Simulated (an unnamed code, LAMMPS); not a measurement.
# An extra electron or hole in amorphous 29Ga2O3-71GeO2 (mol %) (86 atoms), part 3 of 4

Does an extra electron or hole in amorphous 29Ga2O3-71GeO2 (mol %) (86 atoms) stay spread out, or do the atoms trap it?

unnamed code; Kohn-Sham DFT, r2SCAN, PAW (set soft_1), plane waves.

The cell: 14 Ga, 17 Ge and 55 O. The quench rate of 100 K/ps is orders of magnitude faster than experiment. The starting topology of bonds comes from the classical model. The Brillouin zone is sampled at Γ only, in a cell whose shortest periodic width is 10 Å.

So far. Step 2 (Single point at the start): The r.m.s. force at the start is 0.78 eV/Å. Step 3 (Relaxation): The relaxation converged after 25 steps, 7.02 eV below its start, with a largest force component of 0.044 eV/Å.

## (5) An extra electron, atoms held

The electron count changes by one with the atoms held: a vertical process, on a uniform background, with spin and a narrow Fermi–Dirac smearing. Its energy against the neutral cell hangs on the program's zero of potential.

input.yaml

```yaml
crystal:
  lattice:
    - [10.35908, 0.0, 0.0]
    - [0.0, 10.35908, 0.0]
    - [0.0, 0.0, 10.35908]
  atoms:
    [... the 86 atom lines of step 4 ...]
total_charge: -1
kpoints:
  mp_grid: { grid: [1, 1, 1] }
hamiltonian:
  xc: r2scan
  pseudopotentials: { kind: paw, paw: { folder: soft_1 } }
scf:
  occupations: { method: fermi_dirac, width: 0.01 }
  lower_state_search: "off"
output:
  forces: true
  stress: true
  populations: true
  dos:
    method: { smearing: { sigma: 0.1 } }
    de: 0.1
    projected: { site_lists: { Ga: [Ga], Ge: [Ge], O: [O] } }
  eigenvalues: true
  write_density: true
  write_potential: true
  volumetric_format: npy
magnetization:
  spin_polarized: true
  initial_magnetization: 1
```

Command:

```bash
> dft run input.yaml --threads 4 --pin off --max-ram 8192MiB --backend cpu --events-out ev --progress --plain --runs-dir out
```

Numbers of over 12 decimals in the logs are rounded to 6 here.

What it wrote:

```text
[...]
Crystal: 86 atoms, lattice volume = 1111.638 Å³
Basis set: ecut = 500 eV, 28257 PW (Γ), exchange–correlation on 320×320×320 points (64 copies of the dense FFT grid, shifted against one another)
Bands: 462, of which v1, the nominal top of the filled ones, is band 376 counted from 1 (375 counted from 0)
Symmetry: 1 space group operations
[...]
k-points: 1
[...]
Starting moments: Σ|m| = 1 μB on 86 of 86 sites
[...]
SCF iter   1: F=-157457.929754 eV  HF=-157504.945885 eV  |F-HF|=4.70e1  |Δ(HF+E_count)|=         —  Δρ=5.53e-2 (↑5.31e-2 ↓5.53e-2)  dr2=8.58e1  dr2_τ=1.85e0  dr2_m=2.01e-2  M=1.000 μB ∫|m|=1.086 μB  β_m=1.00  ethr=3.10e-3  ⟨swp⟩=6.0  Hψ=3730  notcnv=0
[...]
spin=Collinear: Resta preconditioning applied to the charge; magnetization (m = ρ↑ − ρ↓) channel mixes plain (no charge-response kernel on spin).
SCF iter   2: F=-157476.897037 eV  HF=-157491.181483 eV  |F-HF|=1.43e1  |Δ(HF+E_count)|=         —  Δρ=3.51e-2 (↑3.49e-2 ↓3.51e-2)  dr2=3.40e1  dr2_τ=1.62e-1  dr2_m=6.97e-4  M=0.900 μB ∫|m|=1.056 μB  β_m=0.30  ethr=3.10e-3  ⟨swp⟩=2.0  Hψ=1531  notcnv=0  defer=158
[...]
SCF iter   8: F=-157485.107132 eV  HF=-157485.105292 eV  |F-HF|=1.84e-3  |Δ(HF+E_count)|=   1.30e-3  Δρ=2.44e-4 (↑2.44e-4 ↓2.40e-4)  dr2=1.24e-3  dr2_τ=2.41e-5  dr2_m=3.03e-4  M=0.887 μB ∫|m|=1.052 μB  β_m=1.20  ethr=9.04e-7  ⟨swp⟩=2.0  Hψ=1493  notcnv=0  defer=154
[...]
spin-set hold released at iteration 8 (site moments contracting): the magnetisation degrees of freedom join the quasi-Newton model from the next iteration; the mixer history was flushed
SCF iter   9: F=-157485.107615 eV  HF=-157485.106488 eV  |F-HF|=1.13e-3  |Δ(HF+E_count)|=   1.20e-3  Δρ=1.26e-4 (↑1.21e-4 ↓1.26e-4)  dr2=6.16e-4  dr2_τ=5.02e-6  dr2_m=2.16e-5  M=0.919 μB ∫|m|=1.097 μB  β_m=1.20  ethr=1.65e-7  ⟨swp⟩=3.0  Hψ=1482  notcnv=0  defer=154  κ⁻¹=1.0e0(r=1)
SCF iter  10: F=-157485.107764 eV  HF=-157485.107161 eV  |F-HF|=6.04e-4  |Δ(HF+E_count)|=   6.73e-4  Δρ=7.52e-5 (↑7.46e-5 ↓7.52e-5)  dr2=2.77e-4  dr2_τ=1.66e-6  dr2_m=2.77e-6  M=0.935 μB ∫|m|=1.124 μB  β_m=1.20  ethr=8.20e-8  ⟨swp⟩=2.0  Hψ=1290  notcnv=0  defer=154  κ⁻¹=1.9e-1(r=2)
[...]
SCF iter  16: F=-157485.106153 eV  HF=-157485.106153 eV  |F-HF|=3.14e-7  |Δ(HF+E_count)|=   1.37e-6  Δρ=2.65e-6 (↑2.65e-6 ↓2.48e-6)  dr2=1.63e-7  dr2_τ=7.93e-10  dr2_m=1.61e-9  M=0.933 μB ∫|m|=1.123 μB  β_m=1.20  ethr=6.37e-11  ⟨swp⟩=2.5  Hψ=1253  notcnv=0  defer=154  κ⁻¹=8.2e-5(r=8)
SCF iter  17: F=-157485.106153 eV  HF=-157485.106153 eV  |F-HF|=2.43e-8  |Δ(HF+E_count)|=   3.17e-7  Δρ=6.80e-7 (↑6.80e-7 ↓6.76e-7)  dr2=1.94e-8  dr2_τ=9.61e-11  dr2_m=5.25e-10  M=0.933 μB ∫|m|=1.123 μB  ethr=1.33e-11  ⟨swp⟩=16.0  Hψ=7432  notcnv=0
SCF 1 converged in 17 iterations: F = -157485.106153 eV  dr2 = 1.94e-8
[...]
this state was not tested for a lower state beside it, because the mixer in use, unlike msr1, does not test its closes by its own steps (another_mixer; see scf.mixing.algorithm and scf.lower_state_search)
SCF converged after 17 iterations
Magnetization: 0.9332 μB (375.9666 up, 375.0334 down)
Absolute magnetization: 1.0384 μB (∫|ρ↑−ρ↓|, with the PAW one-centre terms)
[...]
Per-site moments (μB) at R_I (Å): [(0.00324726, 0.761813), (0.00227549, 0.747712), (0.00213384, 0.739678), (0.00515929, 0.786529), (0.00394961, 0.769104), [...]
Free energy (F): -157485.106153 eV
[...]
Internal energy: -157485.103226 eV  (E = F + TS)
E sigma→0 (E₀):  -157485.104690 eV
Entropy (-TS):   -0.002927 eV (-0.034 meV/atom)
Fermi energy:    7.378776 eV
[...]
Σ components = -157485.106153   (vs F -157485.106153, Δ=0.00e0)
--- Forces (eV/Å), atoms counted from 1 ---
  atom   1  Ga    -0.02234564    -0.01450768    -0.02235003
  atom   2  Ga     0.07036551     0.00333962    -0.06266221
  atom   3  Ga     0.01677747    -0.02244461    -0.03702549
  atom   4  Ga    -0.02183109     0.00774305     0.03019712
[...]
atom  86  O     -0.02861093     0.02208890    -0.00328009
  max |Σ_I F_I| component: 6.92e-5 eV/Å
--- Stress (GPa, compression-positive) ---
       -2.672622      -0.184792       0.654254
       -0.184797      -2.945375       0.753498
        0.654245       0.753505      -2.573584
  P = ⅓ Tr σ = -2.7305 GPa (-27.305 kbar)
--- Band table (eV) ---
[...]
--- Löwdin populations: 86 sites ---
  site symbol       q [e]    m [muB]
     0     Ga     11.8551     0.0194
     1     Ga     11.8707     0.0146
     2     Ga     11.8698     0.0172
[...]
85      O      6.7217     0.0027
  spilling = 0.004901 (of n_electrons = 751.000000)
```

Wall time 2.9 min (4 threads of AMD EPYC 7R43, shared host); peak memory 5 GiB; 11 min of CPU time.

The program notes that the stability of the SCF solution was not settled.

An extra electron, atoms held: the energy stands 7.36 eV above that of the reference, with a moment of 0.93 μB.

The levels nearest the highest filled one (over half full), pooled over k-points and spins:

```csv
level less the highest filled one (eV),occupation
-2.38,1
-2.08,1
-2.07,1
0,0.967
0.0673,0.033
1.71,0
1.81,0
1.95,0
```

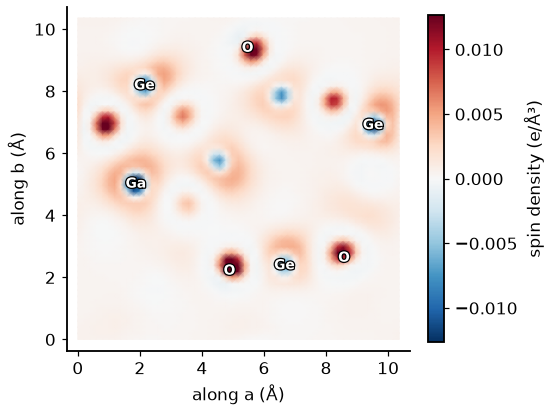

Spin density in the ab plane at fractional z = 0.126, with atoms of Ga and Ge and O within 0.2 Å of it.

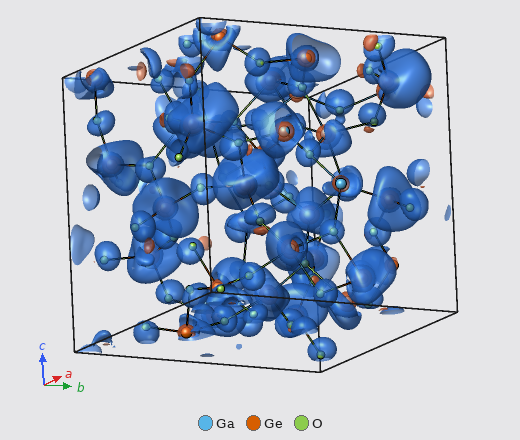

Surfaces of spin density = ±0.0025 e/Å³, which hold about 50 % of the integral of its size. The two colours are the two signs. Bonds to atoms that aren't drawn are left out.

## (6) An extra electron, atoms relaxed

The atoms now respond to the charge; the energy gained comes from screening by the atoms, from trapping if the charge localises, and from any strain left in the reference.

input.yaml, the sections that differ from step 5:

```yaml
output:
  forces: true
relax:
  f_tol: 0.05
  max_steps: 90
# crystal, total_charge, kpoints, hamiltonian, scf, magnetization: as in step 5
```

What it wrote:

```text
[...]
Crystal: 86 atoms, lattice volume = 1111.638 Å³
Basis set: ecut = 500 eV, 28257 PW (Γ), exchange–correlation on 320×320×320 points (64 copies of the dense FFT grid, shifted against one another)
Bands: 462, of which v1, the nominal top of the filled ones, is band 376 counted from 1 (375 counted from 0)
Symmetry: 1 space group operations
[...]
k-points: 1
[...]
Starting moments: Σ|m| = 1 μB on 86 of 86 sites
[...]
SCF iter   1: F=-157457.929753 eV  HF=-157504.945885 eV  |F-HF|=4.70e1  |Δ(HF+E_count)|=         —  Δρ=5.53e-2 (↑5.31e-2 ↓5.53e-2)  dr2=8.58e1  dr2_τ=1.85e0  dr2_m=2.01e-2  M=1.000 μB ∫|m|=1.086 μB  β_m=1.00  ethr=3.10e-3  ⟨swp⟩=6.0  Hψ=3730  notcnv=0
[...]
SCF iter   2: F=-157476.897029 eV  HF=-157491.181477 eV  |F-HF|=1.43e1  |Δ(HF+E_count)|=         —  Δρ=3.51e-2 (↑3.49e-2 ↓3.51e-2)  dr2=3.40e1  dr2_τ=1.62e-1  dr2_m=6.97e-4  M=0.900 μB ∫|m|=1.056 μB  β_m=0.30  ethr=3.10e-3  ⟨swp⟩=2.0  Hψ=1531  notcnv=0  defer=158
[...]
SCF iter   8: F=-157485.105419 eV  HF=-157485.103589 eV  |F-HF|=1.83e-3  |Δ(HF+E_count)|=   1.30e-3  Δρ=2.45e-4 (↑2.45e-4 ↓2.40e-4)  dr2=1.24e-3  dr2_τ=2.46e-5  dr2_m=3.04e-4  M=0.887 μB ∫|m|=1.052 μB  β_m=1.20  ethr=9.08e-7  ⟨swp⟩=2.0  Hψ=1485  notcnv=0  defer=154
[...]
SCF iter  13: F=-157485.106150 eV  HF=-157485.106136 eV  |F-HF|=1.33e-5  |Δ(HF+E_count)|=   2.12e-5  Δρ=1.21e-5 (↑1.17e-5 ↓1.21e-5)  dr2=5.72e-6  dr2_τ=3.82e-8  dr2_m=2.81e-7  M=0.931 μB ∫|m|=1.119 μB  ethr=3.56e-9  ⟨swp⟩=1.0  Hψ=2179  notcnv=0
SCF 1 converged in 13 iterations: F = -157485.106150 eV  dr2 = 5.72e-6
[...]
relax step   1: F+E_penalty+E_count = -157485.10614983 eV  Δ(F+E_penalty+E_count) = +0.000e0 eV  max|allowed force component| = 2.154e-1 eV/Å  Δτ_max = 0.0000 Å  (13 SCF iters, dr2 threshold 6.25e-5 eV, accepted)
[...]
relax step   2: F+E_penalty+E_count = -157485.12352410 eV  Δ(F+E_penalty+E_count) = -1.737e-2 eV  max|allowed force component| = 1.459e-1 eV/Å  Δτ_max = 0.0130 Å  (7 SCF iters, dr2 threshold 2.90e-6 eV, accepted)
[...]
relax step   3: F+E_penalty+E_count = -157485.13513394 eV  Δ(F+E_penalty+E_count) = -1.161e-2 eV  max|allowed force component| = 4.754e-2 eV/Å  Δτ_max = 0.0236 Å  (10 SCF iters, accepted)
[...]
SCF iter   2: F=-157485.135134 eV  HF=-157485.135134 eV  |F-HF|=1.95e-8  |Δ(HF+E_count)|=   1.54e-9  Δρ=6.62e-7 (↑6.56e-7 ↓6.62e-7)  dr2=2.22e-8  dr2_τ=1.26e-10  dr2_m=2.27e-11  M=0.954 μB ∫|m|=1.150 μB  ethr=4.86e-12  ⟨swp⟩=3.0  Hψ=1686  notcnv=0
SCF 4 converged in 2 iterations: F = -157485.135134 eV  dr2 = 2.22e-8
SCF converged after 2 iterations
Stability not checked: this state was not tested for a lower state beside it, because the mixer in use, unlike msr1, does not test its closes by its own steps (another_mixer; see scf.mixing.algorithm and scf.lower_state_search)
Magnetization: 0.9544 μB (375.9772 up, 375.0228 down)
Absolute magnetization: 1.0651 μB (∫|ρ↑−ρ↓|, with the PAW one-centre terms)
[...]
Per-site moments (μB) at R_I (Å): [(0.0030403, 0.762152), (0.00221281, 0.748720), (0.00199871, 0.740009), (0.00484906, 0.787046), (0.00396502, 0.770697), [...]
Free energy (F): -157485.135134 eV
[...]
Internal energy: -157485.132961 eV  (E = F + TS)
E sigma→0 (E₀):  -157485.134047 eV
Entropy (-TS):   -0.002173 eV (-0.025 meV/atom)
Fermi energy:    7.326325 eV
[...]
Σ components = -157485.135134   (vs F -157485.135134, Δ=0.00e0)
--- Forces (eV/Å), atoms counted from 1 ---
  atom   1  Ga     0.01339162    -0.00136643    -0.00212582
  atom   2  Ga     0.00665759     0.01238404     0.00850000
  atom   3  Ga     0.01329319     0.00167098     0.00240625
  atom   4  Ga    -0.00734080     0.01378382    -0.00947923
[...]
atom  86  O      0.00843640    -0.00400583     0.00085556
  max |Σ_I F_I| component: 8.07e-5 eV/Å
--- Relaxed structure (3 steps of the walk, 3 accepted, 0 SCFs on fresh bases) ---
  F+E_penalty+E_count = -157485.13513394 eV   max|allowed force component| = 4.754e-2 eV/Å
  atoms:
    - { symbol: Ga, position: [0.229703, 0.458163, 0.795507] }
    - { symbol: Ga, position: [0.562430, 0.989496, 0.899514] }
    - { symbol: Ga, position: [0.281878, 0.569334, 0.459526] }
    - { symbol: Ga, position: [0.180292, 0.483129, 0.134156] }
[...]
- { symbol: O, position: [0.357227, 0.588927, 0.794909] }
```

Run time: 5.2 min. Hardware: 4 threads; peak memory 4.9 GiB.

The relaxation converged after 3 steps, 0.0290 eV below its start, with a largest force component of 0.048 eV/Å.

An extra electron, atoms relaxed: the energy stands 7.33 eV above that of the reference, with a moment of 0.95 μB.

## (7) An extra electron, levels at the relaxed geometry

A single point at the new geometry gives levels and spin density.

input.yaml, the sections that differ from step 6:

```yaml
crystal:
  lattice:
    - [10.35908, 0.0, 0.0]
    - [0.0, 10.35908, 0.0]
    - [0.0, 0.0, 10.35908]
  atoms:
    - { symbol: Ga, position: [0.2297, 0.45816, 0.79551] }
    - { symbol: Ga, position: [0.56243, 0.9895, 0.89951] }
    - { symbol: Ga, position: [0.28188, 0.56933, 0.45953] }
    - { symbol: Ga, position: [0.18029, 0.48313, 0.13416] }
    - { symbol: Ga, position: [0.88155, 0.3962, 0.21111] }
    - { symbol: Ga, position: [0.63448, 0.76001, 0.10028] }
    [... 74 atom lines left out ...]
    - { symbol: O, position: [0.73819, 0.7095, 0.49898] }
    - { symbol: O, position: [0.94478, 0.85475, 0.38203] }
    - { symbol: O, position: [0.20329, 0.86821, 0.28951] }
    - { symbol: O, position: [0.78836, 0.26044, 0.609] }
    - { symbol: O, position: [0.44838, 0.13451, 0.90794] }
    - { symbol: O, position: [0.35723, 0.58893, 0.79491] }
output:
  forces: true
  stress: true
  populations: true
  dos:
    method: { smearing: { sigma: 0.1 } }
    de: 0.1
    projected: { site_lists: { Ga: [Ga], Ge: [Ge], O: [O] } }
  eigenvalues: true
  write_density: true
  write_potential: true
  volumetric_format: npy
# total_charge, kpoints, hamiltonian, scf, magnetization: as in step 6
# relax: removed
```

What it wrote:

```text
[...]
Crystal: 86 atoms, lattice volume = 1111.638 Å³
Basis set: ecut = 500 eV, 28257 PW (Γ), exchange–correlation on 320×320×320 points (64 copies of the dense FFT grid, shifted against one another)
Bands: 462, of which v1, the nominal top of the filled ones, is band 376 counted from 1 (375 counted from 0)
Symmetry: 1 space group operations
[...]
k-points: 1
[...]
Starting moments: Σ|m| = 1 μB on 86 of 86 sites
[...]
SCF iter   1: F=-157457.947156 eV  HF=-157504.911219 eV  |F-HF|=4.70e1  |Δ(HF+E_count)|=         —  Δρ=5.52e-2 (↑5.30e-2 ↓5.52e-2)  dr2=8.56e1  dr2_τ=1.83e0  dr2_m=1.99e-2  M=1.000 μB ∫|m|=1.085 μB  β_m=1.00  ethr=3.10e-3  ⟨swp⟩=6.0  Hψ=3730  notcnv=0
[...]
SCF iter   2: F=-157476.977236 eV  HF=-157491.215427 eV  |F-HF|=1.42e1  |Δ(HF+E_count)|=         —  Δρ=3.51e-2 (↑3.49e-2 ↓3.51e-2)  dr2=3.39e1  dr2_τ=1.62e-1  dr2_m=7.35e-4  M=0.896 μB ∫|m|=1.050 μB  β_m=0.30  ethr=3.10e-3  ⟨swp⟩=2.0  Hψ=1578  notcnv=0  defer=158
[...]
SCF iter   8: F=-157485.136028 eV  HF=-157485.134136 eV  |F-HF|=1.89e-3  |Δ(HF+E_count)|=   1.46e-3  Δρ=2.60e-4 (↑2.60e-4 ↓2.53e-4)  dr2=1.25e-3  dr2_τ=2.48e-5  dr2_m=3.65e-4  M=0.912 μB ∫|m|=1.081 μB  β_m=1.20  ethr=8.80e-7  ⟨swp⟩=2.0  Hψ=1495  notcnv=0  defer=154
[...]
SCF iter  10: F=-157485.136761 eV  HF=-157485.136152 eV  |F-HF|=6.10e-4  |Δ(HF+E_count)|=   6.73e-4  Δρ=7.57e-5 (↑7.50e-5 ↓7.57e-5)  dr2=2.77e-4  dr2_τ=1.70e-6  dr2_m=2.55e-6  M=0.956 μB ∫|m|=1.153 μB  β_m=1.20  ethr=8.05e-8  ⟨swp⟩=2.0  Hψ=1431  notcnv=0  defer=154  κ⁻¹=1.6e-1(r=2)
[...]
SCF iter  16: F=-157485.135130 eV  HF=-157485.135130 eV  |F-HF|=4.15e-7  |Δ(HF+E_count)|=   1.30e-6  Δρ=3.07e-6 (↑3.07e-6 ↓2.73e-6)  dr2=1.95e-7  dr2_τ=9.08e-10  dr2_m=1.23e-9  M=0.954 μB ∫|m|=1.150 μB  β_m=1.20  ethr=6.35e-11  ⟨swp⟩=2.5  Hψ=1247  notcnv=0  defer=154  κ⁻¹=7.6e-5(r=8)
SCF iter  17: F=-157485.135130 eV  HF=-157485.135130 eV  |F-HF|=2.40e-8  |Δ(HF+E_count)|=   4.26e-7  Δρ=7.12e-7 (↑6.82e-7 ↓7.12e-7)  dr2=2.15e-8  dr2_τ=1.12e-10  dr2_m=6.60e-10  M=0.954 μB ∫|m|=1.150 μB  ethr=1.33e-11  ⟨swp⟩=16.5  Hψ=7236  notcnv=0
SCF 1 converged in 17 iterations: F = -157485.135130 eV  dr2 = 2.15e-8
[...]
SCF converged after 17 iterations
Magnetization: 0.9544 μB (375.9772 up, 375.0228 down)
Absolute magnetization: 1.0650 μB (∫|ρ↑−ρ↓|, with the PAW one-centre terms)
[...]
Per-site moments (μB) at R_I (Å): [(0.00303982, 0.762138), (0.00221299, 0.748737), (0.00199881, 0.740028), (0.00484903, 0.787053), (0.00396547, 0.770709), [...]
Free energy (F): -157485.135130 eV
[...]
Internal energy: -157485.132955 eV  (E = F + TS)
E sigma→0 (E₀):  -157485.134043 eV
Entropy (-TS):   -0.002175 eV (-0.025 meV/atom)
Fermi energy:    7.326284 eV
[...]
Σ components = -157485.135130   (vs F -157485.135130, Δ=0.00e0)
--- Forces (eV/Å), atoms counted from 1 ---
  atom   1  Ga     0.01439506    -0.00007323    -0.00248069
  atom   2  Ga     0.00631072     0.01154268     0.00863611
  atom   3  Ga     0.01215583     0.00253882     0.00160449
  atom   4  Ga    -0.00682449     0.01318532    -0.00973901
[...]
atom  86  O      0.00774882    -0.00504224     0.00086949
  max |Σ_I F_I| component: 7.82e-5 eV/Å
--- Stress (GPa, compression-positive) ---
       -3.232541      -0.170521       0.661093
       -0.170530      -3.432773       0.676256
        0.661086       0.676263      -3.127690
  P = ⅓ Tr σ = -3.2643 GPa (-32.643 kbar)
--- Band table (eV) ---
[...]
--- Löwdin populations: 86 sites ---
  site symbol       q [e]    m [muB]
     0     Ga     11.8552     0.0183
     1     Ga     11.8717     0.0141
     2     Ga     11.8703     0.0162
[...]
85      O      6.7219     0.0026
  spilling = 0.004885 (of n_electrons = 751.000000)
```

It took 3.1 min on 4 threads; peak memory 5 GiB.

An extra electron, levels at the relaxed geometry: the energy stands 7.33 eV above that of the reference, with a moment of 0.95 μB.

The levels nearest the highest filled one (over half full), pooled over k-points and spins:

| level less the highest filled one (eV) | occupation |
| --- | --- |
| -2.32 | 1 |
| -2.01 | 1 |
| -2.00 | 1 |
| 0 | 0.977 |
| 0.0752 | 0.023 |
| 1.62 | 0 |
| 1.74 | 0 |
| 1.96 | 0 |

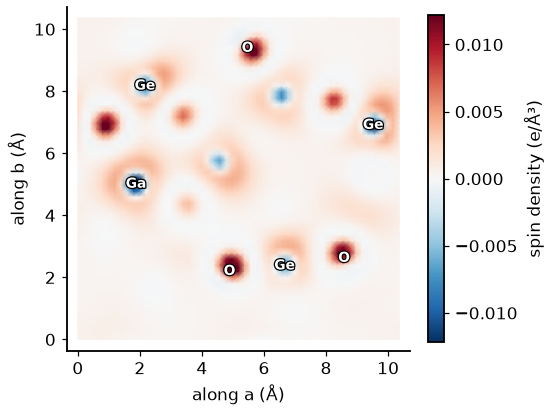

Spin density in the ab plane at fractional z = 0.125, with atoms of Ga and Ge and O within 0.2 Å of it.

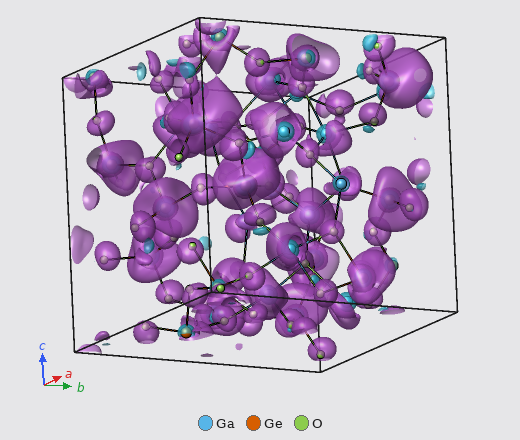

Surfaces of spin density = ±0.0026 e/Å³, which hold about 50 % of the integral of its size. The two colours are the two signs. Bonds to atoms that aren't drawn are left out.

(Continued in part 4 of 4.)

[Logs are printed without paths, hosts, clocks, repeated set-up lines and the standing remarks that a program may print on its own settings, such as how far it seeks lower states.]

[Hosts, paths, dates, database ids (printed as entryN), source tags and the programs' standing remarks are cut or masked in the printed files.]
